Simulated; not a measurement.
# Rb on Ag(100): change of the work function

How does one ordered layer of Rb (hollow site) change the work function of Ag(100), and what dipole does each adsorbate carry?

Method: plane-wave DFT, PBE, built-in PAW.

## (1) The structure

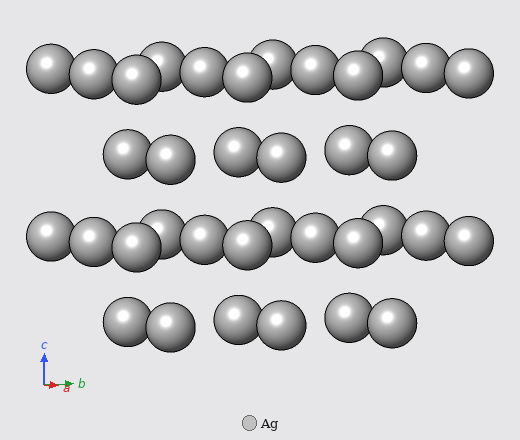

The cell as given, from the side, with the c axis up (silver light grey). 2×3×1 cells are drawn. Some periodic images of atoms are drawn too.

The cell holds 4 atoms: 4 Ag. Its edges and angles: a = 2.892 Å, b = 2.892 Å, c = 24.135 Å, α = 90.0°, β = 90.0°, γ = 90.0°. Vacuum lies along c.

Structure file:

```cif
data_structure
_symmetry_space_group_name_H-M 'P 1'
_symmetry_Int_Tables_number 1
_cell_length_a 2.8921
_cell_length_b 2.8921
_cell_length_c 24.1350
_cell_angle_alpha 90.000
_cell_angle_beta 90.000
_cell_angle_gamma 90.000
_cell_volume 201.87
loop_
_atom_site_label
_atom_site_type_symbol
_atom_site_fract_x
_atom_site_fract_y
_atom_site_fract_z
_atom_site_occupancy
Ag1 Ag 0.50000 0.50000 0.37290 1
Ag2 Ag 0.00000 0.00000 0.45763 1
Ag3 Ag 0.50000 0.50000 0.54237 1
Ag4 Ag 0.00000 0.00000 0.62710 1
```

## (2) The clean slab

The bare slab comes first, as the zero from which every change is counted. The two lowest layers are held at bulk places and the upper ones relax. The dipole correction removes the false field that a one-sided slab makes across the periodic vacuum, so each face gets a flat vacuum level of its own.

Input file input.yaml:

```yaml
crystal:
  lattice:
    - [2.8920667351, 0.0, 0.0]
    - [0.0, 2.8920667351, 0.0]
    - [0.0, 0.0, 24.135]
  atoms:
    - { symbol: Ag, position: [0.5, 0.5, 0.3729024239] }
    - { symbol: Ag, position: [0.0, 0.0, 0.4576341413] }
    - { symbol: Ag, position: [0.5, 0.5, 0.5423658587] }
    - { symbol: Ag, position: [0.0, 0.0, 0.6270975761] }
kpoints:
  mp_grid: { grid: [10, 10, 1] }
hamiltonian:
  xc: pbe
scf:
  occupations: { method: fermi_dirac, width: 0.1 }
  convergence: { dr2_threshold: 1.0e-08 }
efield:
  axis: 3
  dipole_correction: true
  ramp_position: 0.97
  ramp_width: 0.06
relax:
  f_tol: 0.02
  max_steps: 60
  constraints: [{ sites: [0, 1] }]
output:
  write_potential: true
  write_density: true
  volumetric_format: npy
```

Command:

```bash
> dft run input.yaml --threads 4 --pin off --max-ram 6144MiB --backend cpu --events-out ev --progress --plain --runs-dir out
```

Numbers of over 12 decimals in the logs are rounded to 6 here.

Output:

```text
Engine: dft, aarch64-unknown-linux-gnu
Pseudopotentials: kind: paw
Pseudopotential: Ag, paw, valence charge 19, recommended cutoff 420 eV (normal), Ag.paw
Functional definition: PBE
  parameter kappa = 0.804
  parameter beta = 0.066725
  exchange = pbe_x(kappa = kappa, mu = beta*pi^2/3)
  correlation = pbe_c(beta = beta)
Crystal: 4 atoms, lattice volume = 201.866 Å³
Basis set: ecut = 420 eV, 3917 PW (Γ), exchange–correlation on 40×40×324 points (8 copies of the dense FFT grid, shifted against one another)
Bands: 46, of which v1, the nominal top of the filled ones, is band 38 counted from 1 (37 counted from 0)
Symmetry: 8 space group operations
k-points: 21 of 100
Non-local potential: Ag, projectors of the file, l = 0: 3, l = 1: 2, l = 2: 2, l = 3: 1
PAW form: soft (Blöchl's): semilocal exchange-correlation on the pseudo side does not see the compensation charge
PAW one-centre angular grid: Ag, 590 points (default); XC on 64 Gauss nodes
Initial density: superposition of atomic densities (neutral atoms: chi_scale 0, normalization atom), corrected by the library's trained network
Initial wavefunctions: pseudopotential atomic-orbital guess
Functional: x = pbe(κ = 0.804, μ = 0.219515), c = pbe(β = 0.066725)
SCF iter   1: F=—  HF=-30361.343992 eV  |F-HF|=—  |Δ(HF+E_count)|=         —  Δρ=9.64e-4  dr2=3.86e-3  ethr=1.77e-3  p=0.000 e·Å  D=3.51e-13 V/Å  ΔV_dip=-0.00 eV  dr2_dipole=6.44e-9  V_vac-E_F(+/−)=4.14/4.14 eV  ⟨swp⟩=7.9  Hψ=4149  notcnv=0  defer=5
efield: sawtooth ramp at fractional position 0.9700 (set: `efield.ramp_position`, or a place that a band, a saddle search or an elastic batch's reference lends), width 0.0600; the density the first Hamiltonian is built on has a dipole p = 0.000 e·Å; the dipole correction subtracts the counter field D = 3.51e-13 V/Å, which shifts the + side's vacuum level by -0.00 eV against the − side's; the planar-averaged density in the ramp window peaks in size at 4.8e-6 e/Å³
preconditioner: auto → LDOS  [metal: Δε(μ)=0.271 eV  Ē_g=8.983 eV  σ=0.100 eV  W_gap=0.48  n_scr=44 (ndim 8)  ℏωp=17.3 eV  f_vac=0.610  D(μ)=0.89/eV (n_scr^D=6)  β→1.0]
SCF iter   2: F=—  HF=-30361.349307 eV  |F-HF|=—  |Δ(HF+E_count)|=   5.31e-3  Δρ=1.16e-3  dr2=3.59e-3  ethr=5.07e-6  p=-0.000 e·Å  D=-3.47e-6 V/Å  ΔV_dip=0.00 eV  dr2_dipole=1.25e-8  V_vac-E_F(+/−)=4.18/4.18 eV  ⟨swp⟩=3.0  Hψ=2219  notcnv=0  defer=26
SCF iter   3: F=—  HF=-30361.348501 eV  |F-HF|=—  |Δ(HF+E_count)|=   8.06e-4  Δρ=2.03e-4  dr2=5.94e-5  ethr=4.72e-6  p=0.000 e·Å  D=6.15e-7 V/Å  ΔV_dip=-0.00 eV  dr2_dipole=2.68e-9  V_vac-E_F(+/−)=4.18/4.18 eV  ⟨swp⟩=2.0  Hψ=1411  notcnv=0  defer=26
SCF iter   4: F=—  HF=-30361.348543 eV  |F-HF|=—  |Δ(HF+E_count)|=   4.22e-5  Δρ=7.63e-5  dr2=1.25e-5  ethr=7.82e-8  p=0.000 e·Å  D=7.31e-7 V/Å  ΔV_dip=-0.00 eV  dr2_dipole=7.72e-11  V_vac-E_F(+/−)=4.18/4.18 eV  ⟨swp⟩=2.6  Hψ=1688  notcnv=0  defer=26
SCF iter   5: F=—  HF=-30361.348570 eV  |F-HF|=—  |Δ(HF+E_count)|=   2.70e-5  Δρ=2.57e-5  dr2=1.41e-6  ethr=1.64e-8  p=0.000 e·Å  D=4.39e-7 V/Å  ΔV_dip=-0.00 eV  dr2_dipole=2.45e-11  V_vac-E_F(+/−)=4.19/4.19 eV  ⟨swp⟩=2.0  Hψ=1397  notcnv=0  defer=26
SCF iter   6: F=—  HF=-30361.348547 eV  |F-HF|=—  |Δ(HF+E_count)|=   2.33e-5  Δρ=9.74e-6  dr2=2.35e-7  ethr=1.86e-9  p=0.000 e·Å  D=8.69e-8 V/Å  ΔV_dip=-0.00 eV  dr2_dipole=2.30e-14  V_vac-E_F(+/−)=4.19/4.19 eV  ⟨swp⟩=2.0  Hψ=1411  notcnv=0  defer=26
SCF iter   7: F=—  HF=-30361.348547 eV  |F-HF|=—  |Δ(HF+E_count)|=   2.42e-8  Δρ=2.66e-6  dr2=1.36e-8  ethr=3.09e-10  p=0.000 e·Å  D=1.03e-8 V/Å  ΔV_dip=-0.00 eV  dr2_dipole=1.12e-13  V_vac-E_F(+/−)=4.19/4.19 eV  ⟨swp⟩=2.0  Hψ=1388  notcnv=0  defer=26
SCF iter   8: F=-30361.348547 eV  HF=-30361.348547 eV  |F-HF|=1.64e-9  |Δ(HF+E_count)|=   3.47e-8  Δρ=6.26e-7  dr2=1.06e-9  ethr=1.32e-11  p=0.000 e·Å  D=1.28e-8 V/Å  ΔV_dip=-0.00 eV  dr2_dipole=1.38e-14  V_vac-E_F(+/−)=4.19/4.19 eV  ⟨swp⟩=8.4  Hψ=5688  notcnv=0
SCF 1 converged in 8 iterations: F = -30361.348547 eV  dr2 = 1.06e-9
  greatest PAW one-centre occupation: 1.000 electrons in one spin orbital (limit 2), on the Ag atom at site 2 (counted from 0), in its partial waves of l = 0
relax step   1: F+E_penalty+E_count = -30361.34854712 eV  Δ(F+E_penalty+E_count) = +0.000e0 eV  max|allowed force component| = 1.346e-1 eV/Å  Δτ_max = 0.0000 Å  (8 SCF iters, accepted)
Initial density: handed on by an earlier stage of this run
Initial wavefunctions: those handed on with the density
iter 1 solved again at ethr=4.21e-5 eV; its pass at ethr=3.10e-3 eV (dr2=3.20e-2 eV) is discarded
SCF iter   1: F=—  HF=-30361.364411 eV  |F-HF|=—  |Δ(HF+E_count)|=         —  Δρ=3.83e-3  dr2=2.92e-2  ethr=4.21e-5  p=0.000 e·Å  D=2.67e-7 V/Å  ΔV_dip=-0.00 eV  dr2_dipole=3.16e-5  V_vac-E_F(+/−)=4.21/4.21 eV  ⟨swp⟩=2.0  Hψ=3884  notcnv=0  defer=35
efield: sawtooth ramp at fractional position 0.9700 (set: `efield.ramp_position`, or a place that a band, a saddle search or an elastic batch's reference lends), width 0.0600; the density the first Hamiltonian is built on has a dipole p = 0.000 e·Å; the dipole correction subtracts the counter field D = 2.67e-7 V/Å, which shifts the + side's vacuum level by -0.00 eV against the − side's; the planar-averaged density in the ramp window peaks in size at 5.9e-7 e/Å³
preconditioner: auto → LDOS  [metal: Δε(μ)=0.152 eV  Ē_g=8.911 eV  σ=0.100 eV  W_gap=0.35  n_scr=44 (ndim 8)  ℏωp=17.3 eV  f_vac=0.604  D(μ)=0.97/eV (n_scr^D=6)  β→1.0]
SCF iter   2: F=—  HF=-30361.362543 eV  |F-HF|=—  |Δ(HF+E_count)|=   1.87e-3  Δρ=3.20e-3  dr2=3.58e-2  ethr=3.84e-5  p=0.002 e·Å  D=1.71e-3 V/Å  ΔV_dip=-0.04 eV  dr2_dipole=3.79e-3  V_vac-E_F(+/−)=4.15/4.19 eV  ⟨swp⟩=2.0  Hψ=1768  notcnv=0  defer=35
SCF iter   3: F=—  HF=-30361.354752 eV  |F-HF|=—  |Δ(HF+E_count)|=   7.79e-3  Δρ=6.27e-4  dr2=9.76e-4  ethr=3.84e-5  p=-0.000 e·Å  D=-3.06e-4 V/Å  ΔV_dip=0.01 eV  dr2_dipole=1.42e-4  V_vac-E_F(+/−)=4.21/4.20 eV  ⟨swp⟩=2.1  Hψ=1489  notcnv=0  defer=35
SCF iter   4: F=—  HF=-30361.354830 eV  |F-HF|=—  |Δ(HF+E_count)|=   7.77e-5  Δρ=6.42e-4  dr2=7.98e-4  ethr=1.28e-6  p=-0.000 e·Å  D=-3.17e-4 V/Å  ΔV_dip=0.01 eV  dr2_dipole=3.20e-6  V_vac-E_F(+/−)=4.21/4.20 eV  ⟨swp⟩=2.2  Hψ=1720  notcnv=0  defer=35
SCF iter   5: F=—  HF=-30361.354624 eV  |F-HF|=—  |Δ(HF+E_count)|=   2.06e-4  Δρ=3.94e-5  dr2=2.71e-6  ethr=1.05e-6  p=-0.001 e·Å  D=-5.19e-4 V/Å  ΔV_dip=0.01 eV  dr2_dipole=1.51e-7  V_vac-E_F(+/−)=4.21/4.20 eV  ⟨swp⟩=2.0  Hψ=1614  notcnv=0  defer=35
SCF iter   6: F=—  HF=-30361.354633 eV  |F-HF|=—  |Δ(HF+E_count)|=   8.49e-6  Δρ=1.61e-5  dr2=6.62e-7  ethr=3.56e-9  p=-0.001 e·Å  D=-5.54e-4 V/Å  ΔV_dip=0.01 eV  dr2_dipole=9.17e-8  V_vac-E_F(+/−)=4.21/4.20 eV  ⟨swp⟩=3.1  Hψ=1855  notcnv=0  defer=36
SCF iter   7: F=—  HF=-30361.354633 eV  |F-HF|=—  |Δ(HF+E_count)|=   2.54e-7  Δρ=4.44e-6  dr2=4.56e-8  ethr=8.72e-10  p=-0.001 e·Å  D=-5.78e-4 V/Å  ΔV_dip=0.01 eV  dr2_dipole=7.27e-9  V_vac-E_F(+/−)=4.21/4.20 eV  ⟨swp⟩=2.0  Hψ=1383  notcnv=0  defer=36
SCF iter   8: F=—  HF=-30361.354633 eV  |F-HF|=—  |Δ(HF+E_count)|=   4.00e-8  Δρ=3.15e-6  dr2=2.78e-8  ethr=1.32e-11  p=-0.001 e·Å  D=-5.92e-4 V/Å  ΔV_dip=0.01 eV  dr2_dipole=1.21e-9  V_vac-E_F(+/−)=4.21/4.20 eV  ⟨swp⟩=9.4  Hψ=6294  notcnv=0
SCF iter   9: F=-30361.354633 eV  HF=-30361.354633 eV  |F-HF|=5.31e-10  |Δ(HF+E_count)|=  4.33e-10  Δρ=6.34e-7  dr2=7.20e-10  ethr=1.32e-11  p=-0.001 e·Å  D=-5.95e-4 V/Å  ΔV_dip=0.01 eV  dr2_dipole=6.85e-11  V_vac-E_F(+/−)=4.21/4.20 eV  ⟨swp⟩=6.5  Hψ=5772  notcnv=0
SCF 2 converged in 9 iterations: F = -30361.354633 eV  dr2 = 7.20e-10
  greatest PAW one-centre occupation: 1.000 electrons in one spin orbital (limit 2), on the Ag atom at site 1 (counted from 0), in its partial waves of l = 0
relax step   2: F+E_penalty+E_count = -30361.35463305 eV  Δ(F+E_penalty+E_count) = -6.086e-3 eV  max|allowed force component| = 9.914e-2 eV/Å  Δτ_max = 0.1682 Å  (9 SCF iters, accepted)
SCF iter   1: F=—  HF=-30361.360274 eV  |F-HF|=—  |Δ(HF+E_count)|=         —  Δρ=1.66e-3  dr2=5.96e-3  ethr=7.05e-5  p=-0.001 e·Å  D=-5.95e-4 V/Å  ΔV_dip=0.01 eV  dr2_dipole=9.15e-5  V_vac-E_F(+/−)=4.21/4.19 eV  ⟨swp⟩=4.6  Hψ=2691  notcnv=0  defer=35
efield: sawtooth ramp at fractional position 0.9700 (set: `efield.ramp_position`, or a place that a band, a saddle search or an elastic batch's reference lends), width 0.0600; the density the first Hamiltonian is built on has a dipole p = -0.001 e·Å; the dipole correction subtracts the counter field D = -5.95e-4 V/Å, which shifts the + side's vacuum level by +0.01 eV against the − side's; the planar-averaged density in the ramp window peaks in size at 4.2e-7 e/Å³
preconditioner: auto → LDOS  [metal: Δε(μ)=0.119 eV  Ē_g=8.937 eV  σ=0.100 eV  W_gap=0.28  n_scr=44 (ndim 8)  ℏωp=17.3 eV  f_vac=0.606  D(μ)=0.92/eV (n_scr^D=6)  β→1.0]
SCF iter   2: F=—  HF=-30361.360258 eV  |F-HF|=—  |Δ(HF+E_count)|=   1.60e-5  Δρ=1.56e-3  dr2=7.27e-3  ethr=7.84e-6  p=-0.002 e·Å  D=-1.46e-3 V/Å  ΔV_dip=0.04 eV  dr2_dipole=2.03e-4  V_vac-E_F(+/−)=4.24/4.20 eV  ⟨swp⟩=2.1  Hψ=1964  notcnv=0  defer=35
SCF iter   3: F=—  HF=-30361.358524 eV  |F-HF|=—  |Δ(HF+E_count)|=   1.73e-3  Δρ=3.47e-4  dr2=2.18e-4  ethr=7.84e-6  p=-0.001 e·Å  D=-4.58e-4 V/Å  ΔV_dip=0.01 eV  dr2_dipole=6.99e-6  V_vac-E_F(+/−)=4.21/4.19 eV  ⟨swp⟩=2.0  Hψ=1521  notcnv=0  defer=35
SCF iter   4: F=—  HF=-30361.358501 eV  |F-HF|=—  |Δ(HF+E_count)|=   2.31e-5  Δρ=2.34e-4  dr2=1.02e-4  ethr=2.87e-7  p=-0.001 e·Å  D=-5.12e-4 V/Å  ΔV_dip=0.01 eV  dr2_dipole=7.38e-7  V_vac-E_F(+/−)=4.21/4.19 eV  ⟨swp⟩=2.6  Hψ=1719  notcnv=0  defer=35
SCF iter   5: F=—  HF=-30361.358480 eV  |F-HF|=—  |Δ(HF+E_count)|=   2.09e-5  Δρ=8.80e-5  dr2=1.49e-5  ethr=1.34e-7  p=-0.001 e·Å  D=-4.72e-4 V/Å  ΔV_dip=0.01 eV  dr2_dipole=3.90e-10  V_vac-E_F(+/−)=4.21/4.19 eV  ⟨swp⟩=2.2  Hψ=1365  notcnv=0  defer=35
SCF iter   6: F=—  HF=-30361.358502 eV  |F-HF|=—  |Δ(HF+E_count)|=   2.18e-5  Δρ=2.63e-5  dr2=1.40e-6  ethr=1.95e-8  p=-0.000 e·Å  D=-4.31e-4 V/Å  ΔV_dip=0.01 eV  dr2_dipole=7.32e-8  V_vac-E_F(+/−)=4.20/4.19 eV  ⟨swp⟩=2.0  Hψ=1396  notcnv=0  defer=35
SCF iter   7: F=—  HF=-30361.358500 eV  |F-HF|=—  |Δ(HF+E_count)|=   2.20e-6  Δρ=4.70e-6  dr2=8.59e-8  ethr=1.85e-9  p=-0.000 e·Å  D=-4.15e-4 V/Å  ΔV_dip=0.01 eV  dr2_dipole=2.36e-8  V_vac-E_F(+/−)=4.20/4.19 eV  ⟨swp⟩=2.0  Hψ=1650  notcnv=0  defer=35
SCF iter   8: F=—  HF=-30361.358500 eV  |F-HF|=—  |Δ(HF+E_count)|=   1.37e-8  Δρ=1.79e-6  dr2=1.10e-8  ethr=1.13e-10  p=-0.000 e·Å  D=-4.00e-4 V/Å  ΔV_dip=0.01 eV  dr2_dipole=3.18e-11  V_vac-E_F(+/−)=4.20/4.19 eV  ⟨swp⟩=2.1  Hψ=1412  notcnv=0  defer=35
SCF iter   9: F=-30361.358500 eV  HF=-30361.358500 eV  |F-HF|=2.18e-11  |Δ(HF+E_count)|=  1.75e-10  Δρ=7.12e-7  dr2=1.27e-9  ethr=1.32e-11  p=-0.000 e·Å  D=-3.99e-4 V/Å  ΔV_dip=0.01 eV  dr2_dipole=6.03e-11  V_vac-E_F(+/−)=4.20/4.19 eV  ⟨swp⟩=8.1  Hψ=5578  notcnv=0
SCF 3 converged in 9 iterations: F = -30361.358500 eV  dr2 = 1.27e-9
relax step   3: F+E_penalty+E_count = -30361.35849957 eV  Δ(F+E_penalty+E_count) = -3.867e-3 eV  max|allowed force component| = 9.172e-3 eV/Å  Δτ_max = 0.0697 Å  (9 SCF iters, accepted)
NSCF: frozen V_eff on 21 k-points
the band table was solved once a step of the walk had ended and its energy, with any forces and stress, was formed, with the checks that follow a solve (5017 applications of the Hamiltonian). They found nothing against the state; the energy, forces and stress were not computed again (output.eigenvalues in the input reference)
SCF converged after 9 iterations
Free energy (F): -30361.358500 eV
Harris-Foulkes:  -30361.358500 eV  (|F-HF|=2.18e-11)
Internal energy: -30361.325557 eV  (E = F + TS)
E sigma→0 (E₀):  -30361.342028 eV
Entropy (-TS):   -0.032943 eV (-8.236 meV/atom)
Fermi energy:    3.135281 eV
Dipole field:    D = -0.000410 V/Å  (p = -0.000457 e·Å, saw-weighted, corrected)
Work function:   Φ+ = 4.2041 eV   Φ− = 4.1942 eV
Levels:          The Fermi level and band energies are counted from a zero that moves with the ramp; work functions are not
--- Per-component energies (eV) ---
  E_band       = -2008.045546
  E_kinetic    = 2108.749965
  E_local      = -119380.447555  (includes V_loc(G=0)·N_el)
  E_nonlocal   = 321.350082
  E_hartree    = 58764.056107
  E_xc         = -737.573661
  E_vxc        = -936.853515  (∫ρ·V_xc dr)
  E_paw        = -15609.687593  (= ΣΔE_a)
  E_vpaw       = -1648.960062  (= ΣTr[D̂ρ^β])
  E_aug_tail   = 0.001302  (compensation charges beyond the density's cutoff)
  E_efield     = 0.000000  (sawtooth field / dipole correction)
  E_vefield    = 0.001306  (∫n·V_field dr)
  E_ewald      = 44172.225797
  E_smearing   = -0.032943  (= −TS)
  E_closure    = -0.000000  (closes the sum)
  Σ components = -30361.358500   (vs F -30361.358500, Δ=0.00e0)
--- Forces (eV/Å), atoms counted from 1 ---
  atom   1  Ag    -0.00000000     0.00000000    -0.08989732
  atom   2  Ag     0.00000000     0.00000000     0.07613468
  atom   3  Ag     0.00000000     0.00000000     0.00917215
  atom   4  Ag     0.00000000     0.00000000     0.00457939
  max |Σ_I F_I| component: 1.11e-5 eV/Å
--- Band table (eV; the first three rows and the last of 21) ---
  k-point 0: bands = [... 34 lower, 0.0456, 0.1250, 0.1919, 0.1919, 0.4016, 2.8369, 4.3327, 7.1850, ... 4 higher]
  k-point 1: bands = [... 34 lower, -0.0911, -0.0512, 0.0652, 0.2176, 0.8073, 3.1236, 4.7195, 7.3731, ... 4 higher]
  k-point 2: bands = [... 34 lower, -0.1664, -0.1527, 0.0641, 0.1952, 1.4655, 3.8500, 5.6806, 7.8911, ... 4 higher]
  k-point 20: bands = [... 34 lower, 0.5695, 0.5866, 5.5750, 5.5750, 7.4325, 7.4325, 9.8401, 9.8401, ... 4 higher]
--- Relaxed structure (3 steps of the walk, 3 accepted, 0 SCFs on fresh bases) ---
  F+E_penalty+E_count = -30361.35849957 eV   max|allowed force component| = 9.172e-3 eV/Å
  atoms:
    - { symbol: Ag, position: [0.5, 0.5, 0.3729024239] }
    - { symbol: Ag, position: [0.0, 0.0, 0.4576341413] }
    - { symbol: Ag, position: [0.5, 0.5, 0.545233] }
    - { symbol: Ag, position: [0, 0.0, 0.631181] }
```

It took 15 s on 4 threads of Arm Neoverse V1, shared host; peak memory 0.48 GiB; 57 s of CPU time.

Relaxation path:

```csv
step,energy less that of the first step (eV),largest force component (eV/Å)
1,0.0000,0.1346
2,-0.0061,0.0991
3,-0.0100,0.0092
```

The run keeps the 8 symmetry operations that it works with, so distortions that break them were not tested.

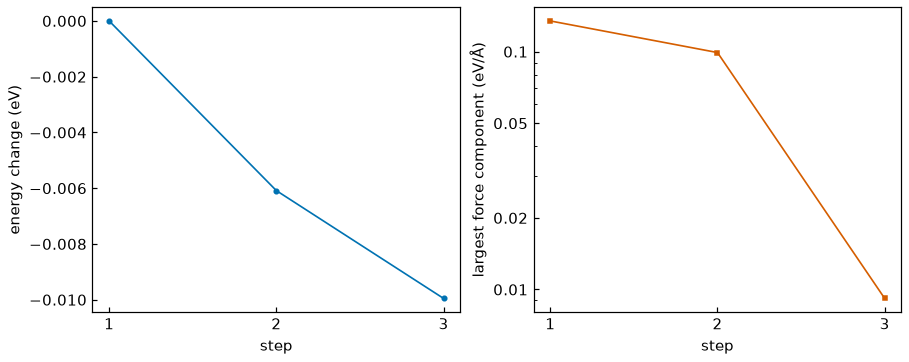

Energy and largest force along the relaxation.

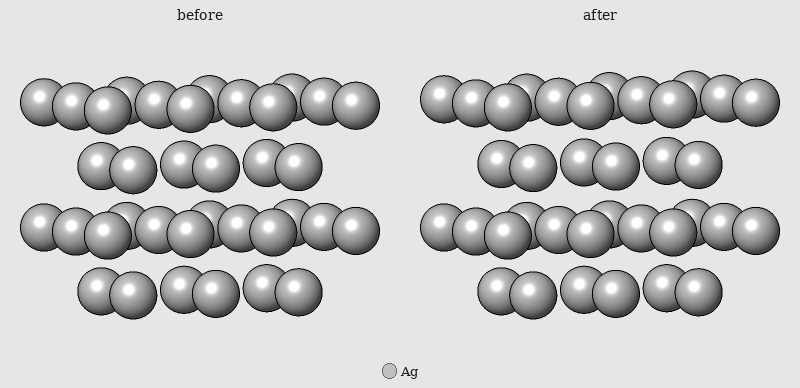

The structure before and after the relaxation, drawn at the same scale.

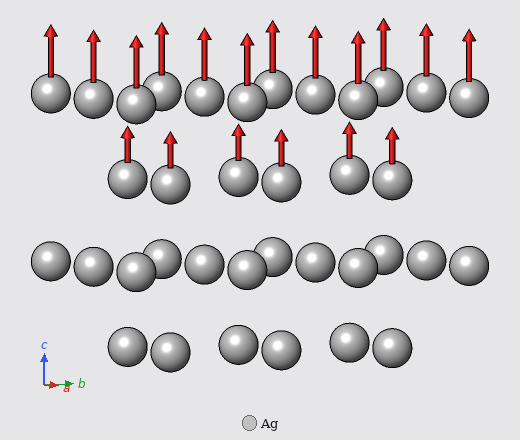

Displacements in the relaxation, exaggerated; the longest in the cell stands for 0.10 Å. 2×3×1 cells are drawn. Some periodic images of atoms are drawn too.

The atoms that moved most (Å):

```csv
atom,dx,dy,dz,length
Ag4,0.000,0.000,0.099,0.099
Ag3,0.000,0.000,0.069,0.069
```

Final coordinates:

```cif
data_structure
_symmetry_space_group_name_H-M 'P 1'
_symmetry_Int_Tables_number 1
_cell_length_a 2.8921
_cell_length_b 2.8921
_cell_length_c 24.1350
_cell_angle_alpha 90.000
_cell_angle_beta 90.000
_cell_angle_gamma 90.000
_cell_volume 201.87
loop_
_atom_site_label
_atom_site_type_symbol
_atom_site_fract_x
_atom_site_fract_y
_atom_site_fract_z
_atom_site_occupancy
Ag1 Ag 0.50000 0.50000 0.37290 1
Ag2 Ag 0.00000 0.00000 0.45763 1
Ag3 Ag 0.50000 0.50000 0.54523 1
Ag4 Ag 0.00000 0.00000 0.63118 1
```

Numbers from this step:

| Property | Result |
| --- | --- |
| energy at zero smearing | -30361.3420 eV |
| work function, upper face | 4.204 eV |
| dipole along the normal | -4.57e-4 e·Å |

Running mean over 2.045 Å of the planar mean; the ramp of the sawtooth is left out. Table of electron's electrostatic potential energy less the Fermi level by z:

| z (Å) | electron's electrostatic potential energy less the Fermi level (eV) |
| --- | --- |
| 4 | 4.19 |
| 6 | 4.14 |
| 8 | -1.30 |
| 10 | -6.02 |
| 12 | -5.60 |
| 14 | -5.84 |
| 16 | -2.85 |
| 18 | 4.12 |
| 20 | 4.20 |

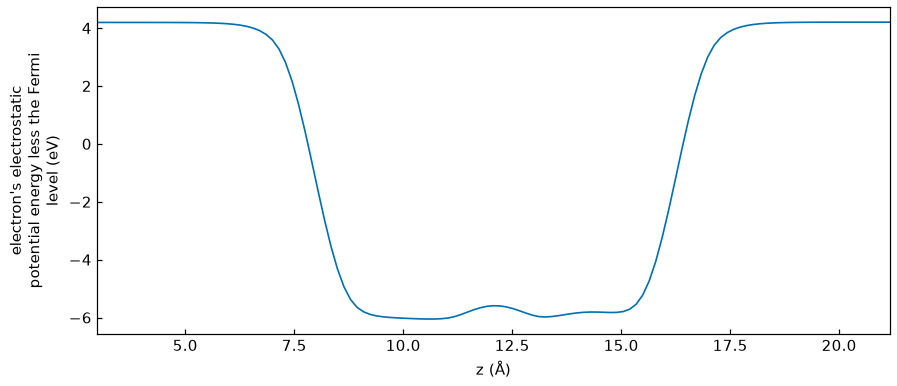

Electron's electrostatic potential energy less the Fermi level, plotted against z.

The relaxation took 3 steps and lowered the energy by 0.0100 eV; the largest force on the free atoms ends at 0.0092 eV/Å.

The work function of the upper face is 4.20 eV.

(Continued in part 2 of 5.)

[Logs are printed without paths, hosts, clocks, repeated set-up lines and the standing remarks that a program may print on its own settings, such as how far it seeks lower states.]

[Hosts, paths, dates, database ids (printed as entryN), source tags and the programs' standing remarks are cut or masked in the printed files.]

[Maps of the electrostatic potential energy from the program leave out the sawtooth potential of an applied field or a dipole correction, so their vacuum need not be flat; planar profiles and work functions include it.]
